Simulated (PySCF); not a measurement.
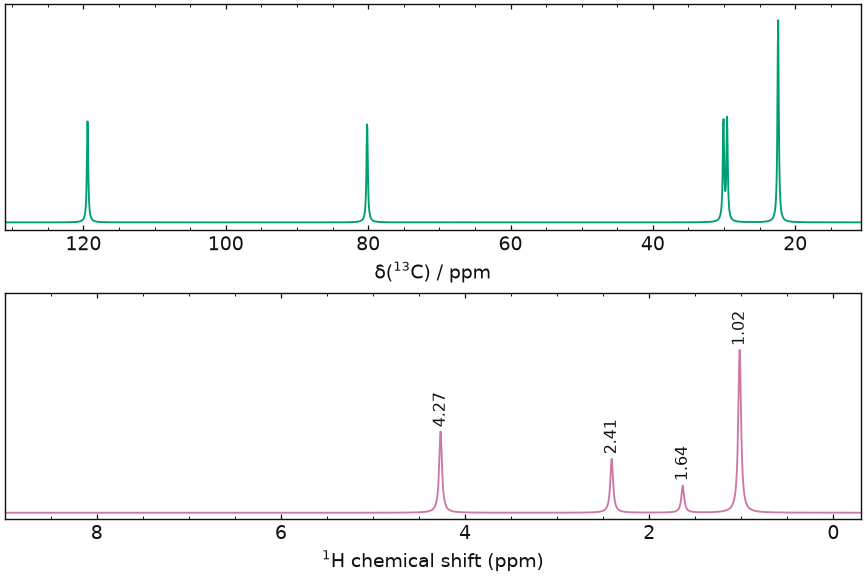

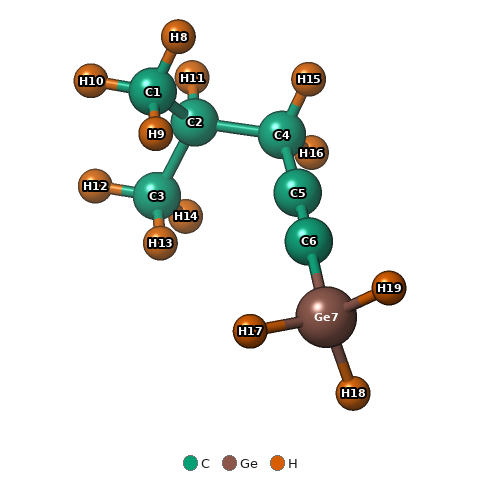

Spectrum and numbered structure of C₆H₁₂Ge, SMILES CC(C)CC#[C][GeH3], singlet. GIAO shifts, PBE0/pcSseg-1 (IEF-PCM acetone), PySCF 2.14.0, at a PBE0-D3(BJ)/def2-SVP geometry (no frequency check), against TMS for ¹³C and TMS for ¹H computed at the same level. fully decoupled, line heights follow the number of nuclei, widths are arbitrary (no quadrupolar broadening); values of one conformer, averaged over methyl-type rotors and exact or near symmetry; other conformers aren't averaged in.

### Which atoms give which ¹³C line?

| δ (ppm) | nuclei | atoms |
| --- | --- | --- |
| 119.4 | 1 | C5 |
| 80.1 | 1 | C6 |
| 30.1 | 1 | C4 |
| 29.6 | 1 | C2 |
| 22.4 | 2 | C1, C3 |

The order of signals that lie close, as those under 2 ppm apart, is within the error of the method.

### Assign the ¹H signals to the numbered atoms.

```
δ (ppm)  nuclei                       atoms
   4.27       3               H17, H18, H19
   2.41       2                    H15, H16
   1.64       1                         H11
   1.02       6  H8, H9, H10, H12, H13, H14
```

Known limits of this run: relativity, spin-orbit coupling included, is left out, which matters for Ge nuclei and their neighbours.

Time and hardware: the PBE0/pcSseg-1 NMR shielding run behind this (19 atoms in its input) took 1.8 min on one thread (processor not recorded).
